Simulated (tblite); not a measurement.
**Run report: C$_{6}$H$_{6}$O$_{3}$, saddle-point search**

C$_{6}$H$_{6}$O$_{3}$ (2-methyl-3-furoic acid), SMILES Cc1occc1C(=O)O, computed with GFN2-xTB saddle search (eigenvector following) and harmonic vibrations, gas phase (tblite 0.8.0).

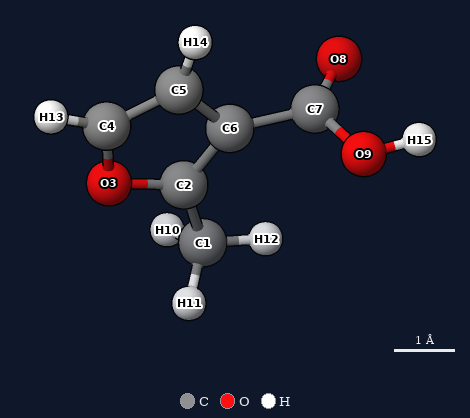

The structure as given in the input (ball-and-stick view, seen at a tilt; atoms are numbered from 1 in the order of the input).

**Input**
```
{"job": {"xc": "GFN2-xTB", "basis": "xTB", "kind": "saddle"}, "charge": 0, "multiplicity": 1}
C     -1.898875    -0.641894     0.456985
C     -0.777143     0.299524     0.207149
O     -0.968008     1.612963     0.434838
C      0.172701     2.252195     0.124347
C      1.113134     1.372917    -0.305738
C      0.495286     0.090961    -0.251742
C      1.127336    -1.190400    -0.638374
O      1.144275    -1.654357    -1.746707
O      1.708079    -1.793601     0.407413
H     -2.734496    -0.417168    -0.205090
H     -2.249279    -0.549987     1.484065
H     -1.570574    -1.660779     0.277697
H      0.192088     3.315944     0.250756
H      2.111995     1.584823    -0.624844
H      2.133481    -2.621141     0.129244
```

The first line tells a small driver script what to run in tblite; the rest is the geometry in Å.

Machine: 1 CPU thread, shared host.

Run as:
```bash
OMP_NUM_THREADS=1 python <driver script> task.json out
```

**The program's output**
```
step      E/eV     max force
  0    -764.73874   0.0448
  1    -764.73862   0.1462
  2    -764.73901   0.0351
  3    -764.73933   0.0620
  4    -764.73959   0.0688
  5    -764.73995   0.0310
  6    -764.74017   0.0958
  7    -764.74021   0.0188
  8    -764.74045   0.0475
  9    -764.74035   0.0099
 10    -764.74052   0.0151
 11    -764.74070   0.0114
 12    -764.74090   0.0322
 13    -764.74080   0.0051
 14    -764.74093   0.0102
 15    -764.74105   0.0124
 16    -764.74118   0.0073
 17    -764.74133   0.0201
 18    -764.74148   0.0241
 19    -764.74162   0.0251
 20    -764.74175   0.0252
 21    -764.74188   0.0140
 22    -764.74197   0.0387
 23    -764.74195   0.0051
 24    -764.74202   0.0123
 25    -764.74208   0.0151
 26    -764.74215   0.0091
 27    -764.74219   0.0236
 28    -764.74224   0.0102
 29    -764.74227   0.0110
 30    -764.74228   0.0094
 31    -764.74230   0.0044
 32    -764.74230   0.0028
lowest wavenumbers (cm-1): -64.9 49.1 129.2 132.4 231.5 318.9
```

**Trajectory as extended XYZ (Å, eV, eV/Å), 12 frames, from step=0 to step=32**
```
15
Properties=species:S:1:pos:R:3:forces:R:3 step=0 energy=-764.73874
C    -1.8989   -0.6419    0.4570    0.0000  -0.0030  -0.0020
C    -0.7771    0.2995    0.2071    0.0070   0.0010   0.0020
O    -0.9680    1.6130    0.4348    0.0030   0.0060  -0.0070
C     0.1727    2.2522    0.1243    0.0030  -0.0010   0.0030
C     1.1131    1.3729   -0.3057   -0.0080  -0.0060  -0.0050
C     0.4953    0.0910   -0.2517   -0.0050   0.0090   0.0040
C     1.1273   -1.1904   -0.6384    0.0010  -0.0180  -0.0410
O     1.1443   -1.6544   -1.7467   -0.0010   0.0120   0.0360
O     1.7081   -1.7936    0.4074   -0.0090  -0.0030   0.0050
H    -2.7345   -0.4172   -0.2051    0.0020   0.0030   0.0030
H    -2.2493   -0.5500    1.4841    0.0080  -0.0010  -0.0020
H    -1.5706   -1.6608    0.2777    0.0020  -0.0080   0.0020
H     0.1921    3.3159    0.2508   -0.0050   0.0010   0.0010
H     2.1120    1.5848   -0.6248    0.0050   0.0080   0.0040
H     2.1335   -2.6211    0.1292   -0.0030   0.0010  -0.0020
15
Properties=species:S:1:pos:R:3:forces:R:3 step=2 energy=-764.73901
C    -1.8951   -0.6436    0.4516    0.0180   0.0150  -0.0050
C    -0.7770    0.3018    0.2005    0.0020   0.0010   0.0000
O    -0.9701    1.6152    0.4262    0.0000   0.0010  -0.0010
C     0.1720    2.2546    0.1215    0.0000   0.0000   0.0000
C     1.1153    1.3756   -0.3032    0.0000   0.0000  -0.0010
C     0.4976    0.0936   -0.2519    0.0000  -0.0010  -0.0010
C     1.1230   -1.1927   -0.6337    0.0010  -0.0060  -0.0130
O     1.1226   -1.6700   -1.7361    0.0010   0.0060   0.0180
O     1.7139   -1.7866    0.4119   -0.0010  -0.0010  -0.0040
H    -2.7443   -0.4007   -0.1841   -0.0260   0.0120  -0.0200
H    -2.2210   -0.5780    1.4877   -0.0060   0.0030   0.0340
H    -1.5735   -1.6576    0.2402    0.0130  -0.0310  -0.0100
H     0.1891    3.3185    0.2467   -0.0010   0.0000   0.0000
H     2.1162    1.5895   -0.6151    0.0000   0.0000   0.0000
H     2.1312   -2.6196    0.1377    0.0000   0.0010   0.0010
15
Properties=species:S:1:pos:R:3:forces:R:3 step=5 energy=-764.73995
C    -1.8943   -0.6446    0.4454   -0.0150  -0.0100   0.0050
C    -0.7784    0.3027    0.1914   -0.0020   0.0000   0.0010
O    -0.9753    1.6169    0.4087    0.0000   0.0000   0.0000
C     0.1678    2.2566    0.1081    0.0000   0.0000   0.0000
C     1.1154    1.3769   -0.3056    0.0000   0.0000   0.0000
C     0.4996    0.0942   -0.2512    0.0000   0.0010   0.0010
C     1.1284   -1.1939   -0.6212    0.0000   0.0040   0.0080
O     1.1402   -1.6751   -1.7216   -0.0010  -0.0050  -0.0120
O     1.7058   -1.7851    0.4332    0.0010   0.0010   0.0050
H    -2.7833   -0.3325   -0.1018    0.0200  -0.0090   0.0160
H    -2.1415   -0.6657    1.5074    0.0070  -0.0030  -0.0300
H    -1.6086   -1.6427    0.1254   -0.0110   0.0230   0.0060
H     0.1819    3.3213    0.2269    0.0000   0.0000   0.0000
H     2.1178    1.5910   -0.6123    0.0000   0.0000   0.0000
H     2.1246   -2.6199    0.1672    0.0000   0.0000   0.0000
15
Properties=species:S:1:pos:R:3:forces:R:3 step=8 energy=-764.74045
C    -1.8932   -0.6455    0.4423   -0.0250  -0.0190   0.0060
C    -0.7787    0.3031    0.1867   -0.0020  -0.0010   0.0010
O    -0.9782    1.6176    0.3987    0.0000   0.0000  -0.0010
C     0.1649    2.2580    0.0996    0.0000   0.0000   0.0000
C     1.1151    1.3782   -0.3082    0.0000   0.0000   0.0000
C     0.5011    0.0949   -0.2511    0.0010   0.0000   0.0000
C     1.1324   -1.1940   -0.6138    0.0000  -0.0010  -0.0010
O     1.1562   -1.6753   -1.7142    0.0010   0.0010   0.0040
O     1.6964   -1.7860    0.4474   -0.0010   0.0000  -0.0020
H    -2.8022   -0.2947   -0.0460    0.0360  -0.0180   0.0240
H    -2.0915   -0.7217    1.5127    0.0070  -0.0010  -0.0470
H    -1.6341   -1.6287    0.0577   -0.0160   0.0390   0.0150
H     0.1771    3.3232    0.2144    0.0000   0.0000   0.0000
H     2.1181    1.5928   -0.6127    0.0000   0.0000   0.0000
H     2.1166   -2.6217    0.1863    0.0000   0.0000   0.0010
15
Properties=species:S:1:pos:R:3:forces:R:3 step=11 energy=-764.74070
C    -1.8930   -0.6457    0.4410   -0.0060  -0.0040   0.0010
C    -0.7789    0.3032    0.1851   -0.0010   0.0000   0.0000
O    -0.9791    1.6179    0.3955    0.0000   0.0000   0.0000
C     0.1642    2.2583    0.0971    0.0000   0.0000   0.0000
C     1.1152    1.3785   -0.3085    0.0000   0.0000   0.0000
C     0.5015    0.0950   -0.2508    0.0000   0.0000   0.0000
C     1.1332   -1.1943   -0.6113    0.0000   0.0000   0.0000
O     1.1585   -1.6767   -1.7112    0.0000   0.0000   0.0010
O     1.6954   -1.7853    0.4513    0.0000   0.0000   0.0000
H    -2.8066   -0.2844   -0.0280    0.0080  -0.0030   0.0070
H    -2.0766   -0.7391    1.5116    0.0030  -0.0010  -0.0110
H    -1.6435   -1.6228    0.0377   -0.0040   0.0090   0.0020
H     0.1757    3.3237    0.2107    0.0000   0.0000   0.0000
H     2.1185    1.5931   -0.6120    0.0000   0.0000   0.0000
H     2.1156   -2.6215    0.1918    0.0000   0.0000   0.0010
15
Properties=species:S:1:pos:R:3:forces:R:3 step=14 energy=-764.74093
C    -1.8928   -0.6460    0.4393   -0.0050  -0.0040   0.0010
C    -0.7792    0.3035    0.1829    0.0000   0.0000   0.0000
O    -0.9804    1.6183    0.3909    0.0000   0.0000   0.0000
C     0.1630    2.2589    0.0935    0.0000   0.0000   0.0000
C     1.1151    1.3789   -0.3092    0.0000   0.0000   0.0000
C     0.5021    0.0952   -0.2505    0.0000   0.0000   0.0000
C     1.1346   -1.1946   -0.6079    0.0000   0.0000   0.0000
O     1.1632   -1.6780   -1.7072    0.0000   0.0000   0.0010
O     1.6931   -1.7848    0.4571    0.0000   0.0000   0.0000
H    -2.8134   -0.2689   -0.0023    0.0070  -0.0030   0.0060
H    -2.0550   -0.7641    1.5110    0.0020  -0.0010  -0.0100
H    -1.6566   -1.6148    0.0087   -0.0040   0.0090   0.0020
H     0.1738    3.3244    0.2053    0.0000   0.0000   0.0000
H     2.1188    1.5936   -0.6115    0.0000   0.0000   0.0000
H     2.1135   -2.6216    0.1998    0.0000   0.0000   0.0010
15
Properties=species:S:1:pos:R:3:forces:R:3 step=17 energy=-764.74133
C    -1.8924   -0.6466    0.4359   -0.0100  -0.0080   0.0030
C    -0.7797    0.3039    0.1786   -0.0010  -0.0010   0.0000
O    -0.9830    1.6191    0.3818    0.0000   0.0000   0.0000
C     0.1607    2.2599    0.0863    0.0000   0.0000   0.0000
C     1.1152    1.3797   -0.3105    0.0000   0.0000   0.0000
C     0.5033    0.0956   -0.2498    0.0000   0.0000   0.0000
C     1.1373   -1.1952   -0.6008    0.0000   0.0000   0.0000
O     1.1715   -1.6812   -1.6989    0.0000   0.0000   0.0010
O     1.6893   -1.7834    0.4685    0.0000   0.0000   0.0000
H    -2.8252   -0.2399    0.0496    0.0150  -0.0080   0.0090
H    -2.0126   -0.8139    1.5070    0.0020   0.0000  -0.0200
H    -1.6840   -1.5970   -0.0477   -0.0060   0.0160   0.0070
H     0.1700    3.3259    0.1945    0.0000   0.0000   0.0000
H     2.1196    1.5945   -0.6102    0.0000   0.0000   0.0000
H     2.1100   -2.6213    0.2155    0.0000   0.0000   0.0000
15
Properties=species:S:1:pos:R:3:forces:R:3 step=20 energy=-764.74175
C    -1.8920   -0.6472    0.4314   -0.0130  -0.0100   0.0030
C    -0.7804    0.3044    0.1735   -0.0010  -0.0010   0.0010
O    -0.9861    1.6199    0.3707    0.0000   0.0000   0.0000
C     0.1581    2.2612    0.0776    0.0000   0.0000   0.0000
C     1.1153    1.3805   -0.3118    0.0000   0.0000   0.0000
C     0.5049    0.0961   -0.2487    0.0000   0.0000   0.0000
C     1.1402   -1.1962   -0.5919    0.0000   0.0000   0.0000
O     1.1792   -1.6863   -1.6879    0.0000   0.0000   0.0010
O     1.6864   -1.7808    0.4824    0.0000   0.0000   0.0000
H    -2.8361   -0.2073    0.1155    0.0200  -0.0110   0.0090
H    -1.9615   -0.8757    1.4960    0.0010   0.0030  -0.0250
H    -1.7210   -1.5713   -0.1146   -0.0070   0.0200   0.0120
H     0.1654    3.3275    0.1813    0.0000   0.0000   0.0000
H     2.1206    1.5955   -0.6082    0.0000   0.0000   0.0000
H     2.1071   -2.6203    0.2346    0.0000   0.0000   0.0000
15
Properties=species:S:1:pos:R:3:forces:R:3 step=23 energy=-764.74195
C    -1.8921   -0.6474    0.4292   -0.0030  -0.0020   0.0010
C    -0.7807    0.3046    0.1711    0.0000   0.0000   0.0000
O    -0.9876    1.6203    0.3652    0.0000   0.0000   0.0000
C     0.1567    2.2617    0.0730    0.0000   0.0000   0.0000
C     1.1153    1.3808   -0.3126    0.0000   0.0000   0.0000
C     0.5055    0.0961   -0.2480    0.0000   0.0000   0.0000
C     1.1418   -1.1967   -0.5872    0.0000   0.0000   0.0000
O     1.1837   -1.6887   -1.6823    0.0000   0.0000   0.0000
O     1.6851   -1.7795    0.4895    0.0000   0.0000   0.0000
H    -2.8398   -0.1920    0.1509    0.0040  -0.0020   0.0020
H    -1.9360   -0.9078    1.4873    0.0010   0.0000  -0.0050
H    -1.7422   -1.5559   -0.1476   -0.0020   0.0040   0.0020
H     0.1632    3.3283    0.1745    0.0000   0.0000   0.0000
H     2.1211    1.5958   -0.6075    0.0000   0.0000   0.0000
H     2.1061   -2.6195    0.2444    0.0000   0.0000   0.0000
15
Properties=species:S:1:pos:R:3:forces:R:3 step=26 energy=-764.74215
C    -1.8923   -0.6477    0.4256   -0.0040  -0.0040   0.0010
C    -0.7813    0.3048    0.1676    0.0000   0.0000   0.0000
O    -0.9899    1.6209    0.3568    0.0000   0.0000   0.0000
C     0.1547    2.2624    0.0662    0.0000   0.0000   0.0000
C     1.1153    1.3811   -0.3136    0.0000   0.0000   0.0000
C     0.5066    0.0962   -0.2469    0.0000   0.0000   0.0000
C     1.1439   -1.1976   -0.5800    0.0000   0.0000   0.0000
O     1.1885   -1.6934   -1.6733    0.0000   0.0000   0.0000
O     1.6843   -1.7768    0.5001    0.0000   0.0000   0.0000
H    -2.8441   -0.1704    0.2043    0.0070  -0.0040   0.0030
H    -1.8982   -0.9559    1.4718    0.0000   0.0010  -0.0090
H    -1.7749   -1.5314   -0.1961   -0.0020   0.0070   0.0050
H     0.1599    3.3293    0.1642    0.0000   0.0000   0.0000
H     2.1218    1.5962   -0.6060    0.0000   0.0000   0.0000
H     2.1055   -2.6179    0.2590    0.0000   0.0000   0.0000
15
Properties=species:S:1:pos:R:3:forces:R:3 step=29 energy=-764.74227
C    -1.8927   -0.6479    0.4218   -0.0050  -0.0050   0.0010
C    -0.7819    0.3051    0.1642    0.0000   0.0000   0.0000
O    -0.9922    1.6214    0.3484    0.0000   0.0000   0.0000
C     0.1527    2.2631    0.0593    0.0000   0.0000   0.0000
C     1.1154    1.3813   -0.3145    0.0000   0.0000   0.0000
C     0.5076    0.0962   -0.2455    0.0000   0.0000   0.0000
C     1.1461   -1.1986   -0.5724    0.0000   0.0000   0.0000
O     1.1926   -1.6987   -1.6636    0.0000   0.0000   0.0000
O     1.6846   -1.7735    0.5110    0.0000   0.0000   0.0000
H    -2.8461   -0.1504    0.2603    0.0090  -0.0060   0.0020
H    -1.8607   -1.0053    1.4518   -0.0010   0.0030  -0.0100
H    -1.8106   -1.5034   -0.2439   -0.0020   0.0080   0.0070
H     0.1567    3.3303    0.1537    0.0000   0.0000   0.0000
H     2.1226    1.5963   -0.6043    0.0000   0.0000   0.0000
H     2.1061   -2.6156    0.2738    0.0000   0.0000   0.0000
15
Properties=species:S:1:pos:R:3:forces:R:3 step=32 energy=-764.74230
C    -1.8932   -0.6479    0.4194   -0.0010  -0.0010   0.0000
C    -0.7823    0.3051    0.1622    0.0000   0.0000   0.0000
O    -0.9936    1.6217    0.3432    0.0000   0.0000   0.0000
C     0.1516    2.2634    0.0551    0.0000   0.0000   0.0000
C     1.1154    1.3813   -0.3150    0.0000   0.0000   0.0000
C     0.5082    0.0961   -0.2445    0.0000   0.0000   0.0000
C     1.1473   -1.1994   -0.5676    0.0000   0.0000   0.0000
O     1.1944   -1.7024   -1.6575    0.0000   0.0000   0.0000
O     1.6854   -1.7712    0.5175    0.0000   0.0000   0.0000
H    -2.8460   -0.1396    0.2952    0.0020  -0.0010   0.0000
H    -1.8386   -1.0356    1.4372    0.0000   0.0010  -0.0020
H    -1.8338   -1.4847   -0.2720    0.0000   0.0020   0.0020
H     0.1548    3.3308    0.1472    0.0000   0.0000   0.0000
H     2.1231    1.5962   -0.6033    0.0000   0.0000   0.0000
H     2.1072   -2.6139    0.2828    0.0000   0.0000   0.0000
```

**Results in brief**

| quantity | value |
| --- | --- |
| outcome | converged |
| total energy | −764.7423 eV |
| point group | C1 |
| wall time | 12 s |
| peak memory | 0.18 GiB |

Hardware used: one thread of Intel Xeon at 2.7 GHz. The machine was shared with other jobs.
